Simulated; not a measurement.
## Single-point calculation, with input and output: TiCo2

System: TiCo2 (Pmm2, 3 atoms in the cell).
Method: DFT, PBE, plane waves, PAW, spin-orbit coupling.

The structure was made by a generator, so it may or may not be a known phase. Figures and captions count atoms from 1; the log counts them from 0 in places.

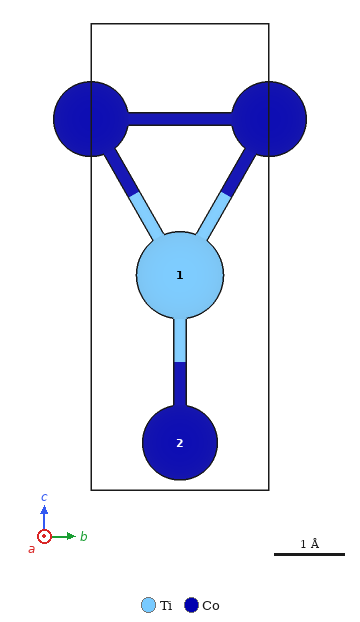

Fig. 1: The input geometry (ball-and-stick view of the cell of the calculation, along the a axis; atoms are numbered from 1 in the order of the input).

## Key numbers

| quantity | value |
| --- | --- |
| outcome | converged |
| space group (tolerance 0.01 Å) | Pmm2 (25) |
| electrons treated | 46 |
| free energy | −12738.4076 eV |
| Fermi energy | 15.432 eV |
| gap on the k-point mesh | none (metallic) |
| net moment of the cell | 3.11 μB |
| integrated absolute moment | 3.51 μB |
| pressure | 0.33 GPa |
| largest force (length of the vector) | 0.296 eV/Å |
| hardware | 4 threads of Arm Neoverse V1, 24 GiB of memory available, shared host |
| wall time | 5.9 min (CPU time 23 min) |
| peak memory | 2.8 GiB |

## Notes

Settings chosen away from the usual ones: hamiltonian.pseudopotentials set to {"kind": "paw_fr"}; magnetization set to {"noncollinear": true, "spin_orbit": true} (from {"spin_polarized": true}); hamiltonian.pseudopotentials set to {"kind": "paw", "source": "dft"} (from {"kind": "paw_fr"}). These settings are looser than, or depart from, a standard set-up, so the numbers are not reference values for this system. Warnings of the run: the cutoff is below the recommended one; the SCF threshold is looser than advised for the printed stress.

## Input
```yaml
crystal:
  lattice:
    - [2.4087315488, 0.0, 0.0]
    - [0.0, 2.5554557628, 0.0]
    - [0.0, 0.0, 6.703921746]
  atoms:
    - { symbol: Ti, position: [0.5, 0.5, 0.4608626686] }
    - { symbol: Co, position: [0.5, 0.5, 0.102107544], spin: 1.77, spin_axis: [0, 0, 1] }
    - { symbol: Co, position: [0.5, 0.0, 0.7954135074], spin: 1.77, spin_axis: [0, 0, 1] }
basis:
  ecutwfc: 420
kpoints:
  mp_grid: { grid: [18, 18, 8] }
hamiltonian:
  xc: pbe
  pseudopotentials: { kind: paw, source: dft }
scf:
  occupations: { method: gaussian, width: 0.1 }
output:
  forces: true
  eigenvalues: true
  stress: true
magnetization:
  noncollinear: true
  spin_orbit: true
```

Launch command:
```bash
dft run input.yaml --threads 4 --pin off --max-ram 8192MiB --backend cpu --events-out ev --progress --plain --runs-dir out
```

## Output
```
Warning: basis.ecutwfc = 420 eV is below the records' recommended 900 eV, and the density's cutoff is lower with it unless basis.ecutrho_ratio is high enough to keep the records' density cutoff: compare with a run at a higher cutoff
Warning: output.stress: scf.convergence.dr2_threshold = 1e-7 eV (the SCF's general default) is looser than the 3e-10 eV advised for a printed stress (1e-10 eV for each atom of the cell: 3). What an SCF threshold leaves in a stress goes as its square root, and in the free energy as the threshold itself, and one threshold admits the most on a small cell: of the crystals measured, under no hybrid functional and no lock of the moments, on runs that ended without the residual-converged pass, on stresses that held no estimate of that error, the worst erred by over 100 MPa in a component at 1e-7 eV an atom and by under 5 at 1e-10. Set scf.convergence.dr2_threshold to 3e-10 eV or tighter. The threshold is an SCF's pass mark: one that does not reach it within its budget of iterations ends unconverged, or closes short of it on a stop that the run arms, and scf.convergence.dr2_threshold's page says what that costs each kind of run
Engine: dft, aarch64-unknown-linux-gnu
Pseudopotentials: kind: paw_fr
Pseudopotential: Ti, paw, valence charge 12, recommended cutoff 740 eV (normal), Ti.paw
Pseudopotential: Co, paw, valence charge 17, recommended cutoff 900 eV (normal), Co.paw
Functional definition: PBE
  parameter kappa = 0.804
  parameter beta = 0.06672455060314922
  exchange = pbe_x(kappa = kappa, mu = beta*pi^2/3)
  correlation = pbe_c(beta = beta)
Crystal: 3 atoms, lattice volume = 41.265 Å³
Basis set: ecut = 420 eV, 787 PW (Γ), exchange–correlation on 36×36×90 points (8 copies of the dense FFT grid, shifted against one another)
Bands: 56, of which v1, the nominal top of the filled ones, is band 46 counted from 1 (45 counted from 0)
Symmetry: 2 space group operations + 2 with time reversal
Magnetic group: BNS 25.60 (UNI 158), of the structure as read, at distance tolerance 3.5e-5 Å
k-points: 692 of 2592 (time reversal used)
Projection manifold: j_resolved (fully-relativistic pseudo-atomic orbitals)
Non-local potential: Ti, projectors of the file, resolved by j, l = 0: 2, l = 1: 4, l = 2: 4, l = 3: 2
Non-local potential: Co, projectors of the file, resolved by j, l = 0: 3, l = 1: 6, l = 2: 6, l = 3: 4, l = 4: 2
PAW form: soft (Blöchl's): semilocal exchange-correlation on the pseudo side does not see the compensation charge
PAW one-centre angular grid: Ti, 590 points (default); XC on 64 Gauss nodes
PAW one-centre angular grid: Co, 590 points (default); XC on 127 of its mesh's 805 points in the sphere
Initial density: superposition of atomic densities (chi_scale 0.1, normalization cell)
Starting moments: Σ|m| = 3.54 μB on 2 of 3 sites
Initial wavefunctions: pseudopotential atomic-orbital guess
Functional: x = pbe(κ = 0.804, μ = 0.2195149727645171), c = pbe(β = 0.06672455060314922)
SCF iter   1: F=—  HF=-12741.238942 eV  |F-HF|=—  |Δ(HF+E_count)|=         —  Δρ=1.85e-1  dr2=4.25e1  dr2_m=1.62e0  ethr=3.10e-3  |M|=1.87e0 ∫|m|=2.07e0 μB  |m|>n=0.0e0 m-floor=0.0e0 τ_xc=1.6e-15 mc-row=0.0e0  β_m=0.30  ⟨swp⟩=7.0  Hψ=182311  notcnv=0
preconditioner: auto → Kerker (q_TF=auto, 2.778 Å⁻¹)  [metal: Δε(μ)=0.001 eV  Ē_g=4.500 eV  σ=0.100 eV  W_gap=0.01  n_scr=16 (ndim 8)  ℏωp=27.1 eV  f_vac=0.000  D(μ)=4.04/eV (n_scr^D=56)]
spin=Noncollinear: Kerker preconditioning applied to the charge; magnetization (m_x, m_y, m_z) channels mix plain (no charge-response kernel on spin).
SCF iter   2: F=—  HF=-12739.289543 eV  |F-HF|=—  |Δ(HF+E_count)|=    1.95e0  Δρ=1.43e-1  dr2=6.48e0  dr2_m=2.64e-1  ethr=3.10e-3  |M|=3.31e0 ∫|m|=3.44e0 μB  |m|>n=0.0e0 m-floor=0.0e0 τ_xc=5.4e-4 mc-row=0.0e0  β_m=1.00  ⟨swp⟩=2.9  Hψ=75517  notcnv=0  defer=1711
SCF iter   3: F=—  HF=-12738.669029 eV  |F-HF|=—  |Δ(HF+E_count)|=   6.21e-1  Δρ=9.15e-2  dr2=7.33e0  dr2_m=3.22e-1  ethr=3.10e-3  |M|=2.59e0 ∫|m|=2.94e0 μB  |m|>n=0.0e0 m-floor=0.0e0 τ_xc=1.8e-3 mc-row=0.0e0  β_m=0.30  ⟨swp⟩=2.6  Hψ=78132  notcnv=0  defer=1746
SCF iter   4: F=—  HF=-12738.546625 eV  |F-HF|=—  |Δ(HF+E_count)|=   1.22e-1  Δρ=1.05e-1  dr2=6.35e0  dr2_m=3.82e-1  ethr=3.10e-3  |M|=2.92e0 ∫|m|=3.26e0 μB  |m|>n=0.0e0 m-floor=0.0e0 τ_xc=2.3e-3 mc-row=0.0e0  β_m=0.30  ⟨swp⟩=2.7  Hψ=65830  notcnv=0  defer=1658
SCF iter   5: F=—  HF=-12738.392387 eV  |F-HF|=—  |Δ(HF+E_count)|=   1.54e-1  Δρ=3.01e-2  dr2=5.19e-1  dr2_m=6.70e-2  ethr=3.10e-3  |M|=3.14e0 ∫|m|=3.45e0 μB  |m|>n=0.0e0 m-floor=0.0e0 τ_xc=2.9e-3 mc-row=0.0e0  β_m=0.30  ⟨swp⟩=2.1  Hψ=48360  notcnv=0  defer=1663
SCF iter   6: F=—  HF=-12738.423153 eV  |F-HF|=—  |Δ(HF+E_count)|=   3.08e-2  Δρ=2.99e-2  dr2=7.24e-1  dr2_m=3.27e-2  ethr=1.13e-3  |M|=2.91e0 ∫|m|=3.26e0 μB  |m|>n=0.0e0 m-floor=0.0e0 τ_xc=3.6e-3 mc-row=0.0e0  β_m=0.30  ⟨swp⟩=2.3  Hψ=49963  notcnv=0  defer=1710
SCF iter   7: F=—  HF=-12738.396902 eV  |F-HF|=—  |Δ(HF+E_count)|=   2.63e-2  Δρ=1.55e-2  dr2=5.79e-2  dr2_m=2.27e-2  ethr=1.13e-3  |M|=3.08e0 ∫|m|=3.42e0 μB  |m|>n=0.0e0 m-floor=0.0e0 τ_xc=4.0e-3 mc-row=0.0e0  β_m=1.00  ⟨swp⟩=2.1  Hψ=42545  notcnv=0  defer=1692
SCF iter   8: F=—  HF=-12738.398534 eV  |F-HF|=—  |Δ(HF+E_count)|=   1.63e-3  Δρ=5.25e-3  dr2=1.96e-2  dr2_m=2.63e-3  ethr=1.26e-4  |M|=3.10e0 ∫|m|=3.47e0 μB  |m|>n=0.0e0 m-floor=0.0e0 τ_xc=4.7e-3 mc-row=0.0e0  β_m=1.00  ⟨swp⟩=1.1  Hψ=39049  notcnv=0  defer=1689
SCF iter   9: F=—  HF=-12738.401438 eV  |F-HF|=—  |Δ(HF+E_count)|=   2.90e-3  Δρ=3.93e-3  dr2=8.20e-3  dr2_m=9.78e-4  ethr=4.27e-5  |M|=3.08e0 ∫|m|=3.47e0 μB  |m|>n=0.0e0 m-floor=0.0e0 τ_xc=5.2e-3 mc-row=0.0e0  β_m=0.30  ⟨swp⟩=1.3  Hψ=39521  notcnv=0  defer=1687
Mixer restart at iter 9: flushing history
spin-set hold released at iteration 9 (site moments contracting): the magnetisation degrees of freedom join the quasi-Newton model from the next iteration; the mixer history was flushed
SCF iter  10: F=—  HF=-12738.405503 eV  |F-HF|=—  |Δ(HF+E_count)|=   4.06e-3  Δρ=8.35e-3  dr2=4.53e-2  dr2_m=2.42e-3  ethr=1.78e-5  |M|=3.10e0 ∫|m|=3.49e0 μB  |m|>n=0.0e0 m-floor=0.0e0 τ_xc=5.5e-3 mc-row=0.0e0  β_m=0.19  ⟨swp⟩=1.9  Hψ=48526  notcnv=0  defer=1677  recentre
SCF iter  11: F=—  HF=-12738.404599 eV  |F-HF|=—  |Δ(HF+E_count)|=   9.04e-4  Δρ=5.93e-3  dr2=2.11e-2  dr2_m=1.94e-3  ethr=1.78e-5  |M|=3.09e0 ∫|m|=3.48e0 μB  |m|>n=0.0e0 m-floor=0.0e0 τ_xc=5.5e-3 mc-row=0.0e0  β_m=0.03  ⟨swp⟩=2.0  Hψ=50876  notcnv=0  defer=1677
SCF iter  12: F=—  HF=-12738.404762 eV  |F-HF|=—  |Δ(HF+E_count)|=   1.63e-4  Δρ=1.23e-3  dr2=2.34e-4  dr2_m=1.47e-4  ethr=1.78e-5  |M|=3.09e0 ∫|m|=3.48e0 μB  |m|>n=0.0e0 m-floor=0.0e0 τ_xc=5.6e-3 mc-row=0.0e0  β_m=0.08  ⟨swp⟩=1.0  Hψ=38104  notcnv=0  defer=1672
SCF iter  13: F=—  HF=-12738.407267 eV  |F-HF|=—  |Δ(HF+E_count)|=   2.51e-3  Δρ=1.41e-3  dr2=1.01e-4  dr2_m=1.90e-4  ethr=5.09e-7  |M|=3.10e0 ∫|m|=3.49e0 μB  |m|>n=0.0e0 m-floor=0.0e0 τ_xc=6.1e-3 mc-row=0.0e0  β_m=0.25  ⟨swp⟩=2.0  Hψ=69167  notcnv=0  defer=1672
SCF iter  14: F=—  HF=-12738.407707 eV  |F-HF|=—  |Δ(HF+E_count)|=   4.40e-4  Δρ=1.56e-3  dr2=3.60e-4  dr2_m=2.31e-4  ethr=2.20e-7  |M|=3.11e0 ∫|m|=3.51e0 μB  |m|>n=0.0e0 m-floor=0.0e0 τ_xc=6.6e-3 mc-row=0.0e0  β_m=0.47  ⟨swp⟩=2.0  Hψ=69929  notcnv=0  defer=1670
SCF iter  15: F=—  HF=-12738.407766 eV  |F-HF|=—  |Δ(HF+E_count)|=   5.90e-5  Δρ=2.12e-4  dr2=7.75e-6  dr2_m=4.25e-6  ethr=2.20e-7  |M|=3.11e0 ∫|m|=3.51e0 μB  |m|>n=0.0e0 m-floor=0.0e0 τ_xc=6.9e-3 mc-row=0.0e0  β_m=0.57  ⟨swp⟩=2.0  Hψ=51567  notcnv=0  defer=1670
SCF iter  16: F=—  HF=-12738.407623 eV  |F-HF|=—  |Δ(HF+E_count)|=   1.43e-4  Δρ=9.17e-5  dr2=9.23e-6  dr2_m=6.06e-7  ethr=1.68e-8  |M|=3.11e0 ∫|m|=3.51e0 μB  |m|>n=0.0e0 m-floor=0.0e0 τ_xc=6.9e-3 mc-row=0.0e0  β_m=0.67  ⟨swp⟩=2.0  Hψ=52885  notcnv=0  defer=1671
SCF iter  17: F=—  HF=-12738.407623 eV  |F-HF|=—  |Δ(HF+E_count)|=   8.79e-8  Δρ=7.65e-5  dr2=5.72e-6  dr2_m=1.36e-7  ethr=1.68e-8  |M|=3.11e0 ∫|m|=3.51e0 μB  |m|>n=0.0e0 m-floor=0.0e0 τ_xc=6.9e-3 mc-row=0.0e0  β_m=0.60  ⟨swp⟩=1.0  Hψ=37058  notcnv=0  defer=1671
iter 18 met the thresholds in force, and the SCF goes on: an eigenvalue changes by 1.61 meV, over its tolerance of 0.50 meV (output.eigenvalues, Limitations)
SCF iter  18: F=-12738.407623 eV  HF=-12738.407623 eV  |F-HF|=5.20e-8  |Δ(HF+E_count)|=   1.58e-7  Δρ=1.09e-5  dr2=6.50e-8  dr2_m=7.62e-9  ethr=2.17e-10  |M|=3.11e0 ∫|m|=3.51e0 μB  |m|>n=0.0e0 m-floor=0.0e0 τ_xc=6.9e-3 mc-row=0.0e0  β_m=0.72  ⟨swp⟩=9.2  Hψ=157419  notcnv=0
iter 19 met the thresholds in force, and the SCF goes on: an eigenvalue changes by 0.63 meV, over its tolerance of 0.50 meV (output.eigenvalues, Limitations)
SCF iter  19: F=-12738.407623 eV  HF=-12738.407623 eV  |F-HF|=1.20e-8  |Δ(HF+E_count)|=   4.19e-9  Δρ=5.10e-6  dr2=1.51e-8  dr2_m=1.83e-9  ethr=1.41e-10  |M|=3.11e0 ∫|m|=3.51e0 μB  |m|>n=0.0e0 m-floor=0.0e0 τ_xc=6.9e-3 mc-row=0.0e0  β_m=1.00  ⟨swp⟩=2.0  Hψ=91547  notcnv=0
Mixer restart at iter 19: flushing history
SCF iter  20: F=-12738.407607 eV  HF=-12738.407624 eV  |F-HF|=1.65e-5  |Δ(HF+E_count)|=   4.56e-7  Δρ=1.47e-4  dr2=1.65e-5  dr2_m=1.08e-6  ethr=3.29e-11  |M|=3.11e0 ∫|m|=3.51e0 μB  |m|>n=0.0e0 m-floor=0.0e0 τ_xc=6.9e-3 mc-row=0.0e0  β_m=1.00  ⟨swp⟩=2.4  Hψ=70802  notcnv=0  κ⁻¹=1.0e0(r=1)
SCF iter  21: F=-12738.407623 eV  HF=-12738.407623 eV  |F-HF|=1.05e-8  |Δ(HF+E_count)|=   4.54e-7  Δρ=3.36e-6  dr2=1.16e-8  dr2_m=1.11e-9  ethr=3.29e-11  |M|=3.11e0 ∫|m|=3.51e0 μB  |m|>n=0.0e0 m-floor=0.0e0 τ_xc=6.9e-3 mc-row=0.0e0  ⟨swp⟩=1.8  Hψ=115640  notcnv=0
SCF 1 converged in 21 iterations: F = -12738.407623 eV  dr2 = 1.16e-8
  greatest PAW one-centre occupation: 0.986 electrons in one spin orbital (limit 2), on the Co atom at site 2 (counted from 0), in its partial waves of l = 0
SCF converged after 21 iterations
an eigenvalue changed by more than its tolerance at an iteration that met the thresholds in force, so the SCF went on 2 times, its first undamped step at iteration 19: the last check found none over its tolerance
Magnetization: |M| = 3.1056 μB,  M = (-0.0000, -0.0000, +3.1056) μB
Absolute magnetization: 3.5140 μB (∫|m|, with the PAW one-centre terms)
  site 0: m = (+0.0000, +0.0000, -0.0611) μB, |m| = 0.0611 μB  (R = 0.99 Å)
  site 1: m = (-0.0000, -0.0000, +1.6307) μB, |m| = 1.6307 μB  (R = 0.99 Å)
  site 2: m = (-0.0000, -0.0000, +1.6241) μB, |m| = 1.6241 μB  (R = 0.99 Å)
Free energy (F): -12738.407623 eV
Harris-Foulkes:  -12738.407623 eV  (|F-HF|=1.05e-8)
Internal energy: -12738.386672 eV  (E = F + TS)
E sigma→0 (E₀):  -12738.397148 eV
Entropy (-TS):   -0.020951 eV (-6.984 meV/atom)
Fermi energy:    15.432128 eV
--- Per-component energies (eV) ---
  E_band       = -743.080435
  E_kinetic    = 1933.542319
  E_local      = -8937.035906  (includes V_loc(G=0)·N_el)
  E_nonlocal   = 1468.600450
  E_hartree    = 2964.900745
  E_xc         = -525.079689
  E_vxc        = -683.129614  (∫ρ·V_xc dr)
  E_paw        = -3694.441645  (= ΣΔE_a)
  E_vpaw       = -454.855860  (= ΣTr[D̂ρ^β])
  E_aug_tail   = 0.000389  (compensation charges beyond the density's cutoff)
  E_ewald      = -5948.873335
  E_smearing   = -0.020951  (= −TS)
  E_closure    = 0.000000  (closes the sum)
  Σ components = -12738.407623   (vs F -12738.407623, Δ=0.00e0)
--- Forces (eV/Å), atoms counted from 1 ---
  atom   1  Ti    -0.00000000     0.00000000    -0.26892615
  atom   2  Co     0.00000000     0.00000000    -0.02695401
  atom   3  Co     0.00000000     0.00000000     0.29588107
  max |Σ_I F_I| component: 9.19e-7 eV/Å
--- Stress (GPa, compression-positive) ---
       -3.041492       0.000000       0.000000
        0.000000       4.585849       0.000000
        0.000000       0.000000      -0.545257
  P = ⅓ Tr σ = 0.3330 GPa (3.330 kbar)
--- Band table (eV; the first three rows and the last of 692) ---
  k-point 0: bands = ["-81.6163", "-81.5828", "-79.6912", "-79.6513", "-45.4850", "-45.4287", "-45.0213", "-44.8230", "-44.0054", "-43.9633", "-42.8355", "-42.7464", "-42.6300", "-42.4090", "-42.0338", "-41.9890", "-41.3179", "-41.2624", "-17.7208", "-17.6526", "-16.9112", "-16.8814", "-16.4797", "-16.4390", "7.7325", "7.8019", "10.5188", "10.8928", "11.4863", "11.5893", "11.9038", "12.0068", "12.8926", "12.9985", "13.1781", "13.2614", "13.4838", "13.4937", "13.8218", "14.0138", "14.0303", "14.0895", "14.1632", "14.2133", "14.2814", "14.6198", "14.8758", "15.0467", "15.1025", "15.6000", "15.6697", "16.1689", "16.3621", "16.5817", "18.7087", "18.7141"]
  k-point 1: bands = ["-81.6164", "-81.5829", "-79.6913", "-79.6514", "-45.4994", "-45.4460", "-45.0359", "-44.8597", "-44.0161", "-43.9765", "-42.8465", "-42.7632", "-42.6421", "-42.4445", "-42.0453", "-42.0006", "-41.3178", "-41.2623", "-17.7242", "-17.6560", "-16.9132", "-16.8833", "-16.4811", "-16.4404", "7.7820", "7.8535", "10.3372", "10.5775", "11.4411", "11.8105", "11.8911", "12.0189", "12.8554", "12.9994", "13.0400", "13.3279", "13.3802", "13.3805", "13.7840", "13.9650", "14.0094", "14.0746", "14.1623", "14.2129", "14.2791", "14.5980", "14.7171", "15.0804", "15.1369", "15.4991", "15.6679", "16.1722", "16.3484", "16.5797", "18.6670", "18.6804"]
  k-point 2: bands = ["-81.6164", "-81.5828", "-79.6913", "-79.6513", "-45.4852", "-45.4560", "-45.0207", "-44.8676", "-44.0057", "-43.9877", "-42.8366", "-42.7724", "-42.6277", "-42.4519", "-42.0381", "-42.0047", "-41.3174", "-41.2623", "-17.7237", "-17.6555", "-16.9141", "-16.8842", "-16.4801", "-16.4394", "7.9207", "7.9990", "9.9529", "10.0739", "11.4163", "11.8842", "12.0736", "12.1644", "12.8675", "12.8812", "13.1068", "13.2710", "13.4259", "13.6269", "13.7441", "13.8813", "14.0305", "14.1006", "14.2084", "14.2583", "14.3171", "14.6455", "14.6754", "15.2029", "15.2355", "15.5275", "15.8000", "16.2149", "16.3734", "16.5588", "18.6338", "18.6650"]
  k-point 691: bands = ["-81.5743", "-81.5507", "-79.6475", "-79.6168", "-45.6556", "-45.6399", "-44.9753", "-44.9360", "-44.1764", "-44.1720", "-42.9687", "-42.9342", "-42.5258", "-42.5161", "-42.2342", "-42.2003", "-40.8487", "-40.7902", "-18.3163", "-18.2818", "-17.7093", "-17.6643", "-17.1384", "-17.0603", "10.9607", "11.0231", "12.0582", "12.1997", "12.2404", "12.3069", "12.3819", "12.5036", "13.0778", "13.0892", "13.2149", "13.4525", "13.6026", "13.7355", "14.1751", "14.1859", "14.6722", "14.9652", "15.0232", "15.4055", "15.7002", "16.2289", "16.4425", "16.4501", "16.6059", "17.2005", "17.6806", "17.7078", "20.8755", "20.9777", "21.1151", "21.1897"]
```
